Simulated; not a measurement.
# Si6Sn8Ge5C: random occupations of a lattice

The task, for Si6Sn8Ge5C: place the elements on a lattice in several ways and compare the relaxed cells.

Method: DFT PBEsol, scalar-relativistic, plane waves, PAW.

**1. Starting point**

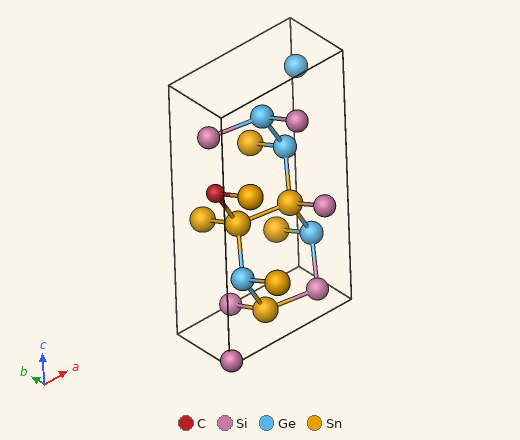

The starting structure, seen slightly off an axis (carbon red, silicon pink, germanium blue, tin amber). Each atom of the cell is drawn once.

The sites of an ideal diamond lattice, at a guessed lattice constant, take 5 Ge, 1 C, 6 Si, 8 Sn (sublattices apart by semicolons), with a shake of 0.02 Å. Warren-Cowley parameters of the first shell (negative: unlike neighbours preferred): C-Ge +0.00, C-Si +0.17, C-Sn -0.25, Ge-Si +0.00, Ge-Sn -0.12, Si-Sn +0.06. In a cell this small the draw can fall short of the order aimed at.

As a file:

```
CELL_PARAMETERS angstrom
2.94698 2.94698 5.89396
-2.94698 -2.94698 5.89396
8.84094 -5.89396 2.94698
ATOMIC_POSITIONS crystal
C 0.07700 0.37461 0.59897
Si 0.09419 0.51084 0.80002
Si 0.60180 0.00280 0.79621
Si 0.00359 0.99831 0.99551
Si 0.79901 0.99999 0.40195
Si 0.37672 0.87708 0.00555
Si 0.87323 0.37690 0.99771
Ge 0.70004 0.49459 0.60152
Ge 0.89413 0.50408 0.20097
Ge 0.47403 0.37147 0.79995
Ge 0.97073 0.87761 0.80180
Ge 0.27409 0.37884 0.20004
Sn 0.20193 0.99788 0.59983
Sn 0.39740 0.00170 0.20126
Sn 0.30001 0.50021 0.39967
Sn 0.50061 0.50377 0.99890
Sn 0.58055 0.87814 0.59837
Sn 0.76767 0.88024 0.19880
Sn 0.67568 0.37589 0.39824
Sn 0.17442 0.87633 0.40135
```

**2. Relaxation without symmetry, coarse mesh**

A cheap relaxation: coarse mesh, no symmetry, loose thresholds.

Input file input.yaml:

```yaml
crystal:
  lattice:
    - [2.94698053, 2.94698053, 5.89396106]
    - [-2.94698053, -2.94698053, 5.89396106]
    - [8.84094159, -5.89396106, 2.94698053]
  atoms:
    - { symbol: C, position: [0.0769967198, 0.3746119949, 0.5989701096] }
    - { symbol: Si, position: [0.0941918638, 0.5108422829, 0.8000207147] }
    - { symbol: Si, position: [0.6018025132, 0.0027969034, 0.7962131277] }
    - { symbol: Si, position: [0.0035868278, 0.9983069761, 0.9955067673] }
    - { symbol: Si, position: [0.7990079581, 0.9999850197, 0.4019508356] }
    - { symbol: Si, position: [0.3767167422, 0.8770769963, 0.005545697] }
    - { symbol: Si, position: [0.8732252721, 0.3768966336, 0.9977096631] }
    - { symbol: Ge, position: [0.7000421176, 0.4945942003, 0.6015152075] }
    - { symbol: Ge, position: [0.8941330694, 0.504083668, 0.2009693508] }
    - { symbol: Ge, position: [0.4740328608, 0.3714696749, 0.7999485727] }
    - { symbol: Ge, position: [0.9707304883, 0.8776101228, 0.8017961651] }
    - { symbol: Ge, position: [0.2740946753, 0.3788420166, 0.200037789] }
    - { symbol: Sn, position: [0.2019325679, 0.9978807523, 0.5998268551] }
    - { symbol: Sn, position: [0.3974042649, 0.0017039247, 0.2012576405] }
    - { symbol: Sn, position: [0.3000098738, 0.5002075802, 0.3996744496] }
    - { symbol: Sn, position: [0.5006114646, 0.503767376, 0.9989016638] }
    - { symbol: Sn, position: [0.5805516202, 0.8781396356, 0.5983659121] }
    - { symbol: Sn, position: [0.767669165, 0.8802398337, 0.1988022649] }
    - { symbol: Sn, position: [0.6756789449, 0.3758947851, 0.3982361247] }
    - { symbol: Sn, position: [0.1744195751, 0.8763311915, 0.4013500588] }
  symmetry: { detect: false }
basis:
  ecutwfc: 420
kpoints:
  mp_grid: { grid: [2, 2, 2], shift: [0.5, 0.5, 0.5] }
hamiltonian:
  xc: pbesol
scf:
  occupations: { method: gaussian, width: 0.1 }
  lower_state_search: "off"
output:
  forces: true
  stress: true
  eigenvalues: true
relax:
  adjacent_minimum: "off"
  f_tol: 0.04
  max_steps: 50
  cell: { stress_tol: 0.3 }
```

Run with:

```sh
dft run input.yaml --threads 4 --pin off --max-ram 9216MiB --backend cpu --events-out ev --progress --plain --runs-dir out
```

The log of the run (excerpt; [...] marks lines left out):

```text
Warning: RAYON_NUM_THREADS=4 ignored (pool sized by the plan → 4); use --threads N
[...]
Pseudopotentials: kind: paw
Pseudopotential: C, paw, valence charge 4, recommended cutoff 420 eV (normal), C.paw
Pseudopotential: Si, paw, valence charge 4, recommended cutoff 420 eV (normal), Si.paw
Pseudopotential: Ge, paw, valence charge 14, recommended cutoff 420 eV (normal), Ge.paw
Pseudopotential: Sn, paw, valence charge 14, recommended cutoff 420 eV (normal), Sn.paw
Functional definition: PBEsol
[...]
Crystal: 20 atoms, lattice volume = 511.872 Å³
Basis set: ecut = 420 eV, 9969 PW (Γ), exchange–correlation on 100×100×150 points (8 copies of the dense FFT grid, shifted against one another)
[...]
relax step   6: F+E_penalty+E_count = -72837.36850137 eV  Δ(F+E_penalty+E_count) = -1.356e-1 eV  max|allowed force component| = 3.215e-1 eV/Å  Δτ_max = 0.0852 Å  P = -0.077 GPa  Ω = 495.167 Å³  energy of the carried Pulay correction = +4.160e-3 eV  (9 SCF iters, accepted)
[...]
relax step   7: F+E_penalty+E_count = -72837.38905826 eV  Δ(F+E_penalty+E_count) = -2.056e-2 eV  max|allowed force component| = 3.960e-2 eV/Å  Δτ_max = 0.0385 Å  P = -0.005 GPa  Ω = 494.692 Å³  energy of the carried Pulay correction = +4.281e-3 eV  (6 SCF iters, dr2 threshold 2.00e-6 eV, accepted)
[...]
SCF iter   4: F=—  HF=-72837.385236 eV  |F-HF|=—  |Δ(HF+E_count)|=   1.27e-6  Δρ=1.27e-6  dr2=1.24e-8  ethr=6.10e-11  ⟨swp⟩=2.0  Hψ=904  notcnv=0
```

**3. More of the same log: elements placed on the diamond lattice at random**

Output, continued:

```text
SCF iter   5: F=-72837.385236 eV  HF=-72837.385236 eV  |F-HF|=4.86e-9  |Δ(HF+E_count)|=   1.02e-9  Δρ=6.78e-7  dr2=2.66e-9  ethr=3.43e-12  ⟨swp⟩=6.2  Hψ=1843  notcnv=0
SCF 8 converged in 5 iterations: F = -72837.385236 eV  dr2 = 2.66e-9
relax step   8: F+E_penalty+E_count = -72837.38523630 eV  Δ(F+E_penalty+E_count) = +3.822e-3 eV  max|allowed force component| = 3.937e-2 eV/Å  Δτ_max = 0.0000 Å  P = -0.010 GPa  Ω = 494.692 Å³  stress off target by 5.27e-2 GPa  SCF on the basis re-selected at this cell (its energy is not comparable with the rows above)  (5 SCF iters)
basis re-selected at this cell: Δ(F+E_penalty+E_count) = +3.822e-3 eV, ΔP = -0.005 GPa vs the last step (what re-selecting the basis moved, of the pressure what is left beyond the Pulay correction that the steps carried, after the strain that the cell walked since its last selection, with what the two solves' SCF thresholds leave and, on support functions, any second-order correction that the steps lacked; it is no measure of the basis error at this ecutwfc). The dense FFT grid was sized anew with the basis: this SCF ran on 48×48×75 points, the steps before it on 50×50×75, so part of this shift can come from that change (see relax.cell in the input reference). This SCF's stress stands 5.27e-2 GPa from its target on what of the cell is left free (relax.cell.stress_tol is 3.00e-1 GPa) and its largest allowed force component is 3.94e-2 eV/Å (relax.f_tol is 4.00e-2 eV/Å): within both
SCF converged after 5 iterations
Free energy (F): -72837.385236 eV
Harris-Foulkes:  -72837.385236 eV  (|F-HF|=4.86e-9)
Internal energy: -72837.385233 eV  (E = F + TS)
E sigma→0 (E₀):  -72837.385235 eV
Entropy (-TS):   -0.000003 eV (-0.000 meV/atom)
Fermi energy:    7.948010 eV
--- Per-component energies (eV) ---
  E_band       = -1672.546038
  E_kinetic    = 2384.961247
  E_local      = -23212.829020  (includes V_loc(G=0)·N_el)
  E_nonlocal   = 2040.785419
  E_hartree    = 11497.685506
  E_xc         = -3777.774789
  E_vxc        = -1432.081176  (∫ρ·V_xc dr)
  E_paw        = -45519.127469  (= ΣΔE_a)
  E_vpaw       = -4448.757660  (= ΣTr[D̂ρ^β])
  E_aug_tail   = 0.001544  (compensation charges beyond the density's cutoff)
  E_ewald      = -16258.166536
  E_core_change = 7.078864  (= ΣΔE_core)
  E_smearing   = -0.000003  (= −TS)
  E_closure    = 0.000000  (closes the sum)
  Σ components = -72837.385236   (vs F -72837.385236, Δ=0.00e0)
--- Forces (eV/Å), atoms counted from 1 ---
  atom   1  C     -0.01444509     0.02799606    -0.03937354
  atom   2  Si     0.01033990    -0.01915104     0.00667789
  atom   3  Si    -0.00255871     0.00052658     0.01678195
  atom   4  Si    -0.00640940    -0.00291388     0.00649781
  atom   5  Si     0.01020944     0.00262084     0.01929871
  atom   6  Si     0.00602723    -0.00215036    -0.00582747
  atom   7  Si     0.00894924    -0.00529562     0.00090387
  atom   8  Ge    -0.01127947    -0.01217944     0.00177613
  atom   9  Ge    -0.00390183    -0.01541476    -0.00247658
  atom  10  Ge     0.01018490    -0.01181700    -0.00391255
  atom  11  Ge    -0.00586659     0.01144964    -0.00127825
  atom  12  Ge     0.00964937     0.00479695    -0.00362196
  atom  13  Sn     0.00787016     0.01167677    -0.01199225
  atom  14  Sn     0.00520550     0.00656588    -0.00521221
  atom  15  Sn    -0.00279180    -0.00995710     0.02567938
  atom  16  Sn     0.00093375     0.00710601     0.00939358
  atom  17  Sn    -0.01242831    -0.00301351     0.00100447
  atom  18  Sn    -0.01143806     0.00442346    -0.01381277
  atom  19  Sn     0.00756899     0.01242543    -0.00071824
  atom  20  Sn    -0.00581386    -0.00769469     0.00021466
  max |Σ_I F_I| component: 5.36e-6 eV/Å
--- Stress (GPa, compression-positive) ---
       -0.025194       0.013217       0.021307
        0.013217      -0.003770      -0.027958
        0.021307      -0.027958      -0.002081
  P = ⅓ Tr σ = -0.0103 GPa (-0.103 kbar)
--- Band table (eV) ---
  k-point 0: bands = ["-16.8399", "-16.8136", "-16.8094", "-16.7915", "-16.7907", "-16.6737", "-16.6006", "-16.5956", "-16.5946", "-16.5872", "-16.5819", "-16.5789", "-16.5762", "-16.5630", "-16.5544", "-16.5424", "-16.5306", "-16.4932", "-16.4902", "-16.4853", "-16.4652", "-16.4578", "-16.4543", "-16.4429", "-16.4372", "-13.6885", "-13.6324", "-13.6135", "-13.5876", "-13.5751", "-13.5536", "-13.5038", "-13.4706", "-13.4631", "-13.4480", "-13.4411", "-13.4361", "-13.4346", "-13.4308", "-13.4135", "-13.3929", "-13.3812", "-13.3784", "-13.3610", "-13.3464", "-13.3375", "-13.3152", "-13.2919", "-13.2784", "-13.2653", "-13.2487", "-13.2414", "-13.2378", "-13.2253", "-13.2203", "-13.1931", "-13.1828", "-13.1585", "-13.1260", "-13.1083", "-13.0799", "-13.0663", "-13.0325", "-13.0285", "-12.9519", "-4.6615", "-3.1883", "-2.4936", "-2.0652", "-1.8578", "-1.6062", "-1.4037", "-0.9660", "-0.7175", "-0.3373", "0.2650", "0.7870", "0.9646", "1.3095", "1.4417", "1.5822", "1.8267", "2.0527", "2.7235", "3.9797", "4.1066", "4.2561", "4.5029", "4.7086", "4.8456", "5.0579", "5.1150", "5.2857", "5.4862", "5.7035", "5.7417", "6.0593", "6.1150", "6.3565", "6.6631", "6.7148", "6.8481", "6.9843", "7.3383", "7.6038", "8.4459", "8.5532", "8.8723", "9.0939", "9.2930", "9.4081", "9.5418", "9.6554", "9.9045", "10.0902", "10.1354", "10.3001", "10.4300", "10.9083", "11.0825", "11.2506", "11.3106", "11.3925", "11.4744", "11.6746", "11.8354"]
  k-point 1: bands = ["-16.8399", "-16.8136", "-16.8094", "-16.7915", "-16.7907", "-16.6737", "-16.6006", "-16.5956", "-16.5946", "-16.5872", "-16.5819", "-16.5789", "-16.5762", "-16.5630", "-16.5544", "-16.5424", "-16.5306", "-16.4932", "-16.4902", "-16.4853", "-16.4652", "-16.4578", "-16.4543", "-16.4429", "-16.4372", "-13.6885", "-13.6324", "-13.6135", "-13.5876", "-13.5751", "-13.5536", "-13.5037", "-13.4706", "-13.4633", "-13.4480", "-13.4411", "-13.4361", "-13.4346", "-13.4308", "-13.4134", "-13.3929", "-13.3812", "-13.3784", "-13.3611", "-13.3464", "-13.3375", "-13.3152", "-13.2919", "-13.2784", "-13.2653", "-13.2487", "-13.2414", "-13.2378", "-13.2252", "-13.2204", "-13.1931", "-13.1827", "-13.1585", "-13.1260", "-13.1083", "-13.0799", "-13.0664", "-13.0325", "-13.0285", "-12.9519", "-4.6539", "-3.2005", "-2.6390", "-2.0380", "-1.6777", "-1.5938", "-1.2689", "-1.0414", "-0.7753", "-0.3004", "0.3394", "0.6349", "1.0346", "1.2402", "1.3236", "1.4263", "1.5941", "2.0098", "3.3816", "4.0113", "4.1884", "4.4413", "4.5861", "4.7499", "4.9154", "4.9977", "5.1385", "5.2713", "5.4102", "5.5229", "5.5987", "5.8038", "6.0076", "6.3139", "6.5705", "6.7759", "6.9090", "7.0689", "7.5877", "7.6458", "8.2491", "8.4680", "8.9587", "9.0578", "9.2312", "9.3729", "9.4074", "9.5718", "9.7065", "9.9373", "10.0781", "10.3659", "10.7997", "10.9440", "11.0793", "11.2599", "11.3531", "11.4212", "11.5244", "11.5828", "11.9752"]
  k-point 2: bands = ["-16.8399", "-16.8136", "-16.8093", "-16.7915", "-16.7907", "-16.6737", "-16.6006", "-16.5956", "-16.5947", "-16.5872", "-16.5819", "-16.5789", "-16.5762", "-16.5630", "-16.5543", "-16.5424", "-16.5306", "-16.4932", "-16.4901", "-16.4853", "-16.4652", "-16.4578", "-16.4543", "-16.4429", "-16.4372", "-13.6898", "-13.6318", "-13.6134", "-13.5867", "-13.5747", "-13.5537", "-13.5041", "-13.4709", "-13.4630", "-13.4481", "-13.4410", "-13.4361", "-13.4345", "-13.4308", "-13.4135", "-13.3929", "-13.3822", "-13.3783", "-13.3619", "-13.3462", "-13.3374", "-13.3127", "-13.2927", "-13.2787", "-13.2655", "-13.2487", "-13.2414", "-13.2376", "-13.2250", "-13.2202", "-13.1931", "-13.1827", "-13.1587", "-13.1254", "-13.1081", "-13.0802", "-13.0665", "-13.0328", "-13.0287", "-12.9520", "-4.6265", "-3.0597", "-2.5538", "-2.2694", "-1.8976", "-1.8306", "-1.4057", "-1.1597", "-0.6190", "0.1186", "0.1820", "0.4325", "0.9566", "1.5122", "1.8378", "2.0586", "2.2923", "2.5310", "2.9714", "3.7574", "3.9825", "4.1451", "4.2720", "4.3929", "4.5122", "4.6156", "4.7676", "4.9475", "5.2110", "5.4693", "5.6036", "5.8445", "5.9951", "6.1502", "6.2698", "6.4218", "6.6795", "6.8682", "7.1611", "7.4947", "8.8625", "9.0052", "9.3141", "9.6060", "9.7063", "9.9735", "10.0999", "10.2212", "10.2868", "10.5132", "10.5933", "10.6694", "10.9966", "11.0966", "11.3234", "11.4085", "11.4616", "11.6684", "11.8493", "11.9367", "12.0447"]
  k-point 3: bands = ["-16.8399", "-16.8136", "-16.8093", "-16.7915", "-16.7907", "-16.6737", "-16.6006", "-16.5956", "-16.5947", "-16.5872", "-16.5819", "-16.5789", "-16.5762", "-16.5630", "-16.5543", "-16.5424", "-16.5306", "-16.4932", "-16.4901", "-16.4853", "-16.4652", "-16.4578", "-16.4543", "-16.4429", "-16.4372", "-13.6898", "-13.6318", "-13.6134", "-13.5867", "-13.5747", "-13.5537", "-13.5041", "-13.4709", "-13.4632", "-13.4481", "-13.4409", "-13.4361", "-13.4344", "-13.4308", "-13.4135", "-13.3929", "-13.3822", "-13.3783", "-13.3620", "-13.3462", "-13.3374", "-13.3127", "-13.2927", "-13.2787", "-13.2655", "-13.2487", "-13.2414", "-13.2376", "-13.2250", "-13.2202", "-13.1931", "-13.1827", "-13.1587", "-13.1254", "-13.1081", "-13.0802", "-13.0665", "-13.0328", "-13.0287", "-12.9520", "-4.6218", "-3.0202", "-2.6549", "-2.3847", "-1.8994", "-1.7585", "-1.1816", "-1.0108", "-0.5597", "-0.4443", "0.4619", "0.6068", "0.9415", "1.3107", "1.4943", "1.9224", "2.3946", "2.4341", "3.5752", "3.7311", "3.9491", "4.1647", "4.3068", "4.4229", "4.5659", "4.6894", "4.7486", "4.9972", "5.2385", "5.3374", "5.6235", "5.9004", "5.9856", "6.1292", "6.3209", "6.4835", "6.5697", "6.9358", "7.0401", "7.2577", "8.8564", "9.0368", "9.3423", "9.4471", "9.6362", "9.7478", "9.9959", "10.1373", "10.2460", "10.4182", "10.6403", "10.8208", "10.9921", "11.1044", "11.2719", "11.3579", "11.4715", "11.5771", "11.7948", "11.9153", "12.0808"]
--- Relaxed structure (7 steps of the walk, 6 accepted, 1 SCFs on fresh bases) ---
  F+E_penalty+E_count = -72837.38523630 eV   max|allowed force component| = 3.937e-2 eV/Å   (the final SCF, on the basis selected at the relaxed cell)
  cell:  # Å, volume = 494.6922 Å³
    - [2.926348138648901, 2.9610261228346633, 5.710337229448595]
    - [-2.97692480594897, -2.9542383741808904, 5.732231688771743]
    - [8.771897312079865, -5.843199621860184, 2.8193158547531465]
  atoms:
    - { symbol: C, position: [0.04774555240001749, 0.3960624196561092, 0.6339895685555997] }
    - { symbol: Si, position: [0.09145909059932539, 0.48941018187210705, 0.7785408210536562] }
    - { symbol: Si, position: [0.6039054408000426, 0.009468953937087465, 0.8073237601680325] }
    - { symbol: Si, position: [0.02077830441595363, 1.0061169913227272, 0.9785358940266576] }
    - { symbol: Si, position: [0.7936016029631263, 0.9919512285792539, 0.3957512679790072] }
    - { symbol: Si, position: [0.3720646263234295, 0.8901059183743804, -0.026911136748105413] }
    - { symbol: Si, position: [0.9024746001588494, 0.3616377993147327, 0.9765017427045283] }
    - { symbol: Ge, position: [0.7484191835733909, 0.47768466033390655, 0.6165203941040907] }
    - { symbol: Ge, position: [0.9144001776201456, 0.4847158390639891, 0.1749840696534227] }
    - { symbol: Ge, position: [0.46903908601513294, 0.3663952630914257, 0.7878083494926083] }
    - { symbol: Ge, position: [0.959829400221369, 0.8638537987660468, 0.8093050993152179] }
    - { symbol: Ge, position: [0.2558855246890581, 0.387316302224965, 0.2128203981500231] }
    - { symbol: Sn, position: [0.16300500806899898, 1.0606902966903333, 0.6254653707180892] }
    - { symbol: Sn, position: [0.3965873395446312, 0.006522422000872996, 0.1795037579451138] }
    - { symbol: Sn, position: [0.2557119602066019, 0.4839682673417754, 0.448240093734628] }
    - { symbol: Sn, position: [0.4984915309049804, 0.5063291766323625, 0.9972111714739418] }
    - { symbol: Sn, position: [0.5859999270284849, 0.870437469409982, 0.6069859601337527] }
    - { symbol: Sn, position: [0.8031457581923742, 0.8717298628264634, 0.18195455188316592] }
    - { symbol: Sn, position: [0.6952637850901273, 0.3675163479592753, 0.40259163791430824] }
    - { symbol: Sn, position: [0.1590306859839608, 0.8893683692022036, 0.40947619734226004] }
```

It took 1.8 min on 4 threads of Arm Neoverse V1, shared host; peak memory 1.5 GiB.

The steps of the relaxation:

| step | energy from step 1 (eV/cell) | largest force component (eV/Å) | pressure (GPa) | volume (Å³) |
| --- | --- | --- | --- | --- |
| 1 | 0.0000 | 3.4901 | 1.42 | 511.87 |
| 2 | -2.9443 | 1.5247 | -0.90 | 514.85 |
| 3 | -4.1103 | 1.3371 | -0.92 | 506.62 |
| 4 | -5.0913 | 0.5167 | -0.29 | 497.37 |
| 5x | -4.9189 | 2.2326 | 0.91 | 491.18 |
| 6 | -5.2269 | 0.3215 | -0.08 | 495.17 |
| 7 | -5.2474 | 0.0396 | -0.01 | 494.69 |
| 8 | -5.2436 | 0.0394 | -0.01 | 494.69 |

Step 1 is the start. Step 8 repeats the geometry before on a plane-wave basis chosen anew for that cell, so the energy can jump there without any move; the table keeps such jumps. 1 step was tried and not accepted (marked x).

| input's cell | before | after | change |
| --- | --- | --- | --- |
| a (Å) | 7.219 | 7.067 | -2.1 % |
| b (Å) | 7.219 | 7.103 | -1.6 % |
| c (Å) | 11.027 | 10.910 | -1.1 % |
| α (°) | 83.74 | 84.59 | +0.85° |
| β (°) | 70.89 | 71.50 | +0.60° |
| γ (°) | 70.53 | 72.28 | +1.75° |
| volume (Å³/atom) | 25.59 | 24.73 | -3.4 % |

The atom that moved most is Sn15, by 0.55 Å, apart from the change of the cell.

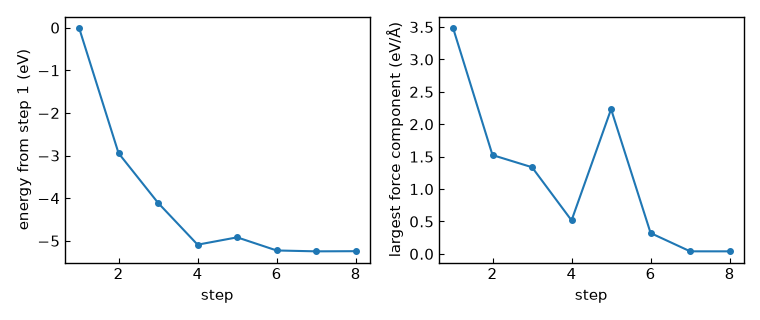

How energy and force went from step to step.

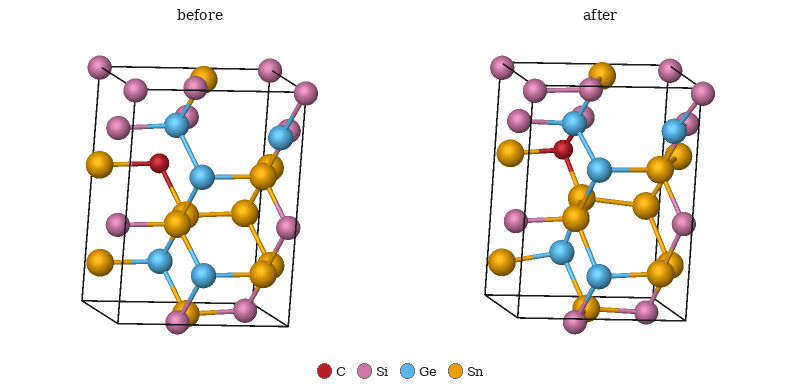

Before and after, at one scale, seen slightly off an axis. One cell is drawn; atoms on the faces stand again on the opposite ones.

(Continued in part 2 of 4.)
